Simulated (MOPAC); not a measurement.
# GeSiH6O2 (SMILES O[SiH2][O][GeH3]): PM6

Aim: the vertical ionisation energy of GeSiH6O2 at PM6, from 2 runs. 

Program for the calculation: MOPAC 23.2.5.

1 further run of the same task is left out (it didn't finish).

### 1 The system as given

GeSiH6O2 has 10 atoms, charge 0, and is taken as a singlet. As SMILES, `O[SiH2][O][GeH3]`. Geometry: optimised at PM6. This is one conformer, not always the lowest.

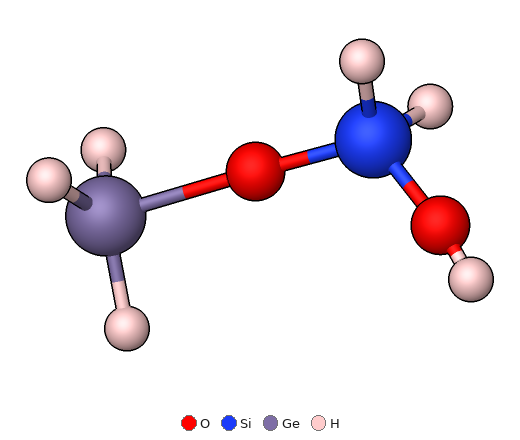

The structure, seen from a chosen angle (oxygen red, silicon blue, germanium purple, hydrogen pink).

### 2 The harmonic vibrations at PM6

run.mop

```
PM6 THERMO(298,398,100) FORCE AUX(PRECISION=6) T=10M THREADS=1
GeH6O2Si

O     -1.300605 1     1.040384 1    -1.924130 1
Si    -0.409214 1     1.358809 1    -0.671208 1
O      0.143878 1     0.070061 1     0.246545 1
Ge     0.826496 1    -1.609172 1     1.386662 1
H     -1.791048 1     0.741227 1    -2.601890 1
H     -1.226949 1     2.176845 1     0.183118 1
H      0.743314 1     2.048085 1    -1.185504 1
H     -0.255445 1    -2.572451 1     0.978367 1
H      0.730798 1    -0.949132 1     2.736147 1
H      2.178939 1    -1.728746 1     0.736654 1
```

Run with:

```console
mopac run.mop
```

run.out:

```text
MOPAC v23.2.5
PM6 CALCULATION RESULTS

 *  PM6        - The PM6 Hamiltonian to be used
 *  FORCE      - FORCE CALCULATION SPECIFIED
 *  THREADS=1  - MULTI-THREADING NOT USED
 *  AUX        - OUTPUT AUXILIARY INFORMATION
 *  THERMO     - THERMODYNAMIC QUANTITIES TO BE CALCULATED
PM6 THERMO(298,398,100) FORCE AUX(PRECISION=6) T=10M THREADS=1
 GeH6O2Si

   ATOM   CHEMICAL          X               Y               Z
  NUMBER   SYMBOL      (ANGSTROMS)     (ANGSTROMS)     (ANGSTROMS)

     1       O         -1.30060500  *   1.04038400  *  -1.92413000  *
     2      Si         -0.40921400  *   1.35880900  *  -0.67120800  *
     3       O          0.14387800  *   0.07006100  *   0.24654500  *
[... 6 lines of this table left out ...]
    10       H          2.17893900  *  -1.72874600  *   0.73665400  *

          CARTESIAN COORDINATES

    NO.       ATOM           X           Y           Z

     1         O         -1.3006      1.0404     -1.9241
     2        Si         -0.4092      1.3588     -0.6712
     3         O          0.1439      0.0701      0.2465
[... 6 lines of this table left out ...]
    10         H          2.1789     -1.7287      0.7367

           Empirical Formula: H6 O2 Si Ge  =    10 atoms

      MOLECULAR POINT GROUP   :   C1

      RHF CALCULATION, NO. OF DOUBLY OCCUPIED LEVELS = 13

          HEAT OF FORMATION =     -28.828966 KCALS/MOLE

          CARTESIAN COORDINATE DERIVATIVES

   NUMBER  ATOM         X            Y            Z

     1       O     -0.053684     0.011236    -0.008440
     2      Si      0.034948    -0.031727     0.006857
     3       O     -0.031372     0.001766    -0.009615
[... 6 lines of this table left out ...]
    10       H     -0.001578     0.009617    -0.001032

 DIPOLE           X         Y         Z       TOTAL
 POINT-CHG.     1.979     4.644     0.005     5.048
 HYBRID        -1.002     0.772    -0.002     1.265
 SUM            0.977     5.416     0.004     5.503

          GRADIENT NORM =   0.10707

          MOLECULAR WEIGHT =  138.72

          ROTATIONAL CONSTANTS IN CM(-1)

          A =    0.50819402   B =    0.03263522   C =    0.03138362

           PRINCIPAL MOMENTS OF INERTIA IN UNITS OF 10**(-40)*GRAM-CM**2

          A =       55.0828   B =      857.7466   C =      891.9542

          ORIENTATION OF MOLECULE IN FORCE CALCULATION

    NO.       ATOM         X         Y         Z

     1          O      -2.4185   -2.0166   -0.0003
     2         Si      -0.8483   -2.0166   -0.0003
     3          O      -0.0634   -0.5357   -0.0003
[... 6 lines of this table left out ...]
    10          H       1.1182    1.4673    1.4861

    FIRST DERIVATIVES WILL BE USED IN THE CALCULATION OF SECOND DERIVATIVES

          ESTIMATED TIME TO COMPLETE CALCULATION =        0.47 SECONDS

    FOR POINT-GROUP C1   THERE ARE   1 UNIQUE SYMMETRY FUNCTIONS.

 STEP:   1 TIME =     0.01 SECS, INTEGRAL =      0.01 TIME LEFT:    599.99
 STEP:   2 TIME =     0.00 SECS, INTEGRAL =      0.01 TIME LEFT:    599.99
 STEP:   3 TIME =     0.00 SECS, INTEGRAL =      0.01 TIME LEFT:    599.99
 STEP:   4 TIME =     0.01 SECS, INTEGRAL =      0.02 TIME LEFT:    599.98
 STEP:   5 TIME =     0.01 SECS, INTEGRAL =      0.02 TIME LEFT:    599.98
 STEP:   6 TIME =     0.00 SECS, INTEGRAL =      0.02 TIME LEFT:    599.98
 STEP:   7 TIME =     0.01 SECS, INTEGRAL =      0.03 TIME LEFT:    599.97
 STEP:   8 TIME =     0.01 SECS, INTEGRAL =      0.04 TIME LEFT:    599.96
 STEP:   9 TIME =     0.00 SECS, INTEGRAL =      0.04 TIME LEFT:    599.96
 STEP:  10 TIME =     0.00 SECS, INTEGRAL =      0.04 TIME LEFT:    599.96
 STEP:  11 TIME =     0.01 SECS, INTEGRAL =      0.05 TIME LEFT:    599.95
 STEP:  12 TIME =     0.00 SECS, INTEGRAL =      0.05 TIME LEFT:    599.95
 STEP:  13 TIME =     0.00 SECS, INTEGRAL =      0.05 TIME LEFT:    599.95
 STEP:  14 TIME =     0.01 SECS, INTEGRAL =      0.05 TIME LEFT:    599.95
 STEP:  15 TIME =     0.00 SECS, INTEGRAL =      0.05 TIME LEFT:    599.95
 STEP:  16 TIME =     0.01 SECS, INTEGRAL =      0.06 TIME LEFT:    599.94
 STEP:  17 TIME =     0.01 SECS, INTEGRAL =      0.07 TIME LEFT:    599.93
 STEP:  18 TIME =     0.00 SECS, INTEGRAL =      0.07 TIME LEFT:    599.93
 STEP:  19 TIME =     0.01 SECS, INTEGRAL =      0.08 TIME LEFT:    599.92
 STEP:  20 TIME =     0.01 SECS, INTEGRAL =      0.09 TIME LEFT:    599.91
 STEP:  21 TIME =     0.00 SECS, INTEGRAL =      0.09 TIME LEFT:    599.91
 STEP:  22 TIME =     0.01 SECS, INTEGRAL =      0.09 TIME LEFT:    599.91
 STEP:  23 TIME =     0.01 SECS, INTEGRAL =      0.10 TIME LEFT:    599.90
 STEP:  24 TIME =     0.00 SECS, INTEGRAL =      0.10 TIME LEFT:    599.90
 STEP:  25 TIME =     0.01 SECS, INTEGRAL =      0.11 TIME LEFT:    599.89
 STEP:  26 TIME =     0.01 SECS, INTEGRAL =      0.12 TIME LEFT:    599.88
 STEP:  27 TIME =     0.00 SECS, INTEGRAL =      0.12 TIME LEFT:    599.88
 STEP:  28 TIME =     0.01 SECS, INTEGRAL =      0.12 TIME LEFT:    599.88
 STEP:  29 TIME =     0.01 SECS, INTEGRAL =      0.13 TIME LEFT:    599.87
 STEP:  30 TIME =     0.00 SECS, INTEGRAL =      0.13 TIME LEFT:    599.87

(To convert to Hartree/Bohr^2, multiply by (10^(-21) x N x a0^2)/(4.184 x 627.51) =  0.0642)

           FORCE MATRIX IN MILLIDYNES/ANGSTROM

                  O  1      Si  2       O  3      Ge  4       H  5       H  6
 ------------------------------------------------------------------------------
     O    1   5.822243
    Si    2   3.324580   9.965373
     O    3   0.235704   3.204762   3.605125
    Ge    4   0.033258   0.545716   0.540222   6.933910
[... 5 lines of this table left out ...]
     H   10   0.002502   0.016651   0.152953   2.920561   0.001448   0.004111

[... 7 lines left out ...]
          HEAT OF FORMATION =     -28.828966 KCALS/MOLE
[... 35 lines left out ...]
           MASS-WEIGHTED COORDINATE ANALYSIS (NORMAL COORDINATES)
[... 35 lines left out ...]
 TRANSITION DIPOLE   0.1071         Ge 4 -- H 10         +27.6% (999.0%)      0.5%
[... 7 lines left out ...]
 TRANSITION DIPOLE   0.4801         O  1 -- H  5         +14.7% (132.0%)      2.0%
[... 7 lines left out ...]
 TRANSITION DIPOLE   2.0780         Si 2 -- H  6         +18.7% (150.1%)     17.7%
[... 7 lines left out ...]
 TRANSITION DIPOLE   0.3071         O  3 -- Ge 4         +24.5% (106.2%)      0.0%
[... 7 lines left out ...]
 TRANSITION DIPOLE   0.9437         O  3 -- Ge 4         +18.9% ( 80.6%)      5.4%
[... 7 lines left out ...]
 TRANSITION DIPOLE   0.1050         Ge 4 -- H  9         +17.1% ( 50.6%)      2.2%
[... 7 lines left out ...]
 TRANSITION DIPOLE   0.1294         Ge 4 -- H  9         +39.8% ( 70.7%)      3.0%
[... 7 lines left out ...]
 TRANSITION DIPOLE   0.1868         Si 2 -- H  7         +30.8% ( 75.6%)     12.2%
[... 7 lines left out ...]
 TRANSITION DIPOLE   0.2038         O  1 -- Si 2         +18.9% ( 54.4%)     93.8%
[... 7 lines left out ...]
 TRANSITION DIPOLE   1.2867         O  1 -- Si 2          +9.6% ( 34.2%)      0.5%
[... 7 lines left out ...]
 TRANSITION DIPOLE   2.2596         O  1 -- H  5         +23.3% ( 59.1%)      2.5%
[... 7 lines left out ...]
 TRANSITION DIPOLE   0.1692         Si 2 -- H  7         +48.6% ( 73.7%)      0.1%
[... 5 lines left out ...]
 VIBRATION         13   13A           ATOM PAIR      ENERGY CONTRIBUTION    RADIAL
 FREQUENCY           744.67         O  1 -- Si 2         +38.0% ( 69.9%)     90.9%
 TRANSITION DIPOLE   0.7228         O  1 -- H  5         +19.6% ( 50.1%)     72.1%
 TRAVEL (Ang.)       0.2421         Ge 4 -- H  8          +7.4% ( 30.8%)      0.0%
 REDUCED MASS        1.5449         Ge 4 -- H 10          +7.1% ( 30.1%)      0.0%
 EFFECTIVE MASS      9.3985
 FORCE CONSTANT      0.5048

 VIBRATION         14   14A           ATOM PAIR      ENERGY CONTRIBUTION    RADIAL
 FREQUENCY           766.80         O  1 -- Si 2         +20.9% ( 48.8%)     99.7%
 TRANSITION DIPOLE   0.5801         Si 2 -- O  3         +18.9% ( 46.4%)     95.8%
 TRAVEL (Ang.)       0.3146         Si 2 -- H  7         +13.7% ( 39.5%)      0.6%
 REDUCED MASS        0.8885         Si 2 -- H  6         +13.5% ( 39.3%)      0.6%
 EFFECTIVE MASS      8.0974
 FORCE CONSTANT      0.3078

 VIBRATION         15   15A           ATOM PAIR      ENERGY CONTRIBUTION    RADIAL
 FREQUENCY           792.81         Ge 4 -- H 10         +53.8% ( 61.9%)      0.6%
 TRANSITION DIPOLE   0.0939         Ge 4 -- H  8         +40.4% ( 53.6%)      2.0%
 TRAVEL (Ang.)       0.4129         Ge 4 -- H  9          +5.2% ( 19.3%)     53.9%
 REDUCED MASS        0.4990         O  3 -- Ge 4          +0.5% (  6.0%)      0.0%
 EFFECTIVE MASS      1.5189
 FORCE CONSTANT      0.1848

 VIBRATION         16   16A           ATOM PAIR      ENERGY CONTRIBUTION    RADIAL
 FREQUENCY           793.23         Ge 4 -- H  9         +61.1% ( 65.9%)      0.1%
 TRANSITION DIPOLE   0.0926         Ge 4 -- H  8         +25.9% ( 42.9%)      5.4%
 TRAVEL (Ang.)       0.4129         Ge 4 -- H 10         +12.5% ( 29.8%)     16.3%
 REDUCED MASS        0.4987         O  3 -- Ge 4          +0.5% (  6.0%)      0.0%
 EFFECTIVE MASS      1.5197
 FORCE CONSTANT      0.1849

 VIBRATION         17   17A           ATOM PAIR      ENERGY CONTRIBUTION    RADIAL
 FREQUENCY           945.74         Si 2 -- H  6         +38.6% ( 60.3%)      0.6%
 TRANSITION DIPOLE   1.3626         Si 2 -- H  7         +38.5% ( 60.2%)      0.6%
 TRAVEL (Ang.)       0.2753         Si 2 -- O  3         +11.5% ( 32.9%)     99.9%
 REDUCED MASS        0.9411         O  1 -- Si 2          +9.2% ( 29.4%)     41.9%
 EFFECTIVE MASS      4.5309
 FORCE CONSTANT      0.4959

 VIBRATION         18   18A           ATOM PAIR      ENERGY CONTRIBUTION    RADIAL
 FREQUENCY           972.49         Si 2 -- H  7         +30.9% ( 62.6%)      0.3%
 TRANSITION DIPOLE   1.7155         Si 2 -- H  6         +30.7% ( 62.5%)      0.3%
 TRAVEL (Ang.)       0.1678         O  1 -- Si 2         +20.7% ( 51.2%)     98.3%
 REDUCED MASS        2.4611         Si 2 -- O  3         +13.1% ( 40.8%)     53.7%
 EFFECTIVE MASS      8.4824
 FORCE CONSTANT      1.3714

 VIBRATION         19   19A           ATOM PAIR      ENERGY CONTRIBUTION    RADIAL
 FREQUENCY          2164.81         Si 2 -- H  7         +51.0% ( 72.3%)     98.3%
 TRANSITION DIPOLE   0.2325         Si 2 -- H  6         +48.4% ( 70.4%)     98.1%
 TRAVEL (Ang.)       0.2444         Si 2 -- O  3          +0.3% (  5.6%)      0.0%
 REDUCED MASS        0.5215         O  1 -- Si 2          +0.3% (  5.6%)      0.0%
 EFFECTIVE MASS      1.4777
 FORCE CONSTANT      1.4398

 VIBRATION         20   20A           ATOM PAIR      ENERGY CONTRIBUTION    RADIAL
 FREQUENCY          2175.99         Si 2 -- H  6         +51.2% ( 71.1%)     96.5%
 TRANSITION DIPOLE   0.0228         Si 2 -- H  7         +48.5% ( 69.2%)     96.2%
 TRAVEL (Ang.)       0.2497         O  1 -- Si 2          +0.2% (  4.1%)     28.8%
 REDUCED MASS        0.4968         Si 2 -- O  3          +0.2% (  4.1%)     31.4%
 EFFECTIVE MASS      1.2557
 FORCE CONSTANT      1.3861

 VIBRATION         21   21A           ATOM PAIR      ENERGY CONTRIBUTION    RADIAL
 FREQUENCY          2316.03         Ge 4 -- H  9         +57.1% ( 76.5%)     99.9%
 TRANSITION DIPOLE   0.2706         Ge 4 -- H 10         +41.6% ( 65.3%)     99.5%
 TRAVEL (Ang.)       0.2398         Ge 4 -- H  8          +1.2% ( 11.3%)     71.1%
 REDUCED MASS        0.5062
 EFFECTIVE MASS      1.2893
 FORCE CONSTANT      1.5998

 VIBRATION         22   22A           ATOM PAIR      ENERGY CONTRIBUTION    RADIAL
 FREQUENCY          2317.00         Ge 4 -- H  8         +64.7% ( 81.4%)    100.0%
 TRANSITION DIPOLE   0.2440         Ge 4 -- H 10         +25.4% ( 51.0%)     98.8%
 TRAVEL (Ang.)       0.2414         Ge 4 -- H  9          +9.9% ( 31.8%)     95.9%
 REDUCED MASS        0.4992
 EFFECTIVE MASS      1.2889
 FORCE CONSTANT      1.5790

 VIBRATION         23   23A           ATOM PAIR      ENERGY CONTRIBUTION    RADIAL
 FREQUENCY          2398.84         Ge 4 -- H  8         +34.1% ( 56.7%)     99.9%
 TRANSITION DIPOLE   0.0500         Ge 4 -- H 10         +32.9% ( 55.7%)     99.9%
 TRAVEL (Ang.)       0.2894         Ge 4 -- H  9         +32.9% ( 55.7%)     99.9%
 REDUCED MASS        0.3357
 EFFECTIVE MASS      1.0152
 FORCE CONSTANT      1.1383

 VIBRATION         24   24A           ATOM PAIR      ENERGY CONTRIBUTION    RADIAL
 FREQUENCY          2421.26         O  1 -- H  5         +99.6% ( 99.9%)     99.9%
 TRANSITION DIPOLE   1.7296         O  1 -- Si 2          +0.4% (  6.0%)     98.7%
 TRAVEL (Ang.)       0.1710
 REDUCED MASS        0.9519
 EFFECTIVE MASS      1.2928
 FORCE CONSTANT      3.2879

      SYMMETRY NUMBER FOR POINT-GROUP C1  =  1

          SYSTEM IS A GROUND STATE

 GeH6O2Si

          MOLECULE IS NOT LINEAR

          THERE ARE 24 GENUINE VIBRATIONS IN THIS SYSTEM
          THIS THERMODYNAMICS CALCULATION IS LIMITED TO
          MOLECULES WHICH HAVE NO INTERNAL ROTATIONS

                    CALCULATED THERMODYNAMIC PROPERTIES
                                          *
   TEMP. (K)   PARTITION FUNCTION   H.O.F.    ENTHALPY  HEAT CAPACITY ENTROPY
                                   KCAL/MOL   CAL/MOLE    CAL/K/MOL  CAL/K/MOL

 298.00  VIB.     0.2144D+03                  2865.8191    19.9438    20.2840
         ROT.     0.2316D+06                   888.2803     2.9808    27.5281
         INT.     0.4965D+08                  3754.0994    22.9246    47.8121
[... 13 lines of this table left out ...]
         TOT.                      -25.769    8294.2307    32.9883    97.3213

   *: NOTE: HEATS OF FORMATION ARE RELATIVE TO THE
            ELEMENTS IN THEIR STANDARD STATE AT 298K
              (=  Standard Enthalpy of Formation).

            Hvib:  Zero-point energy is not included.
                   frequencies of less than zero cm-1 are not included.
            Hrot = (3/2)RT
            Htra = (3/2)RT + pV = (5/2)RT

            Heat capacity is Cp, not Cv

           FORCE CONSTANT IN CARTESIAN COORDINATES (Millidynes/A)

    ATOM   CHEMICAL       X               Y               Z
   NUMBER   SYMBOL  FORCE CONSTANT  FORCE CONSTANT  FORCE CONSTANT

      1       O        5.708185        0.780951        0.689774
      2      Si        6.702267        5.328208        5.000116
      3       O        1.532627        2.784882        0.966676
[... 6 lines of this table left out ...]
     10       H        0.308344        0.228414        3.137907

 *                    *
 * JOB ENDED NORMALLY *
 *                    *

 TOTAL JOB TIME:             0.18 SECONDS

 == MOPAC DONE ==
```

Run time: 0.2 s. Hardware: 1 thread of Intel Xeon Platinum 8488C (Sapphire Rapids), shared host.

[end of part 1 of 2]
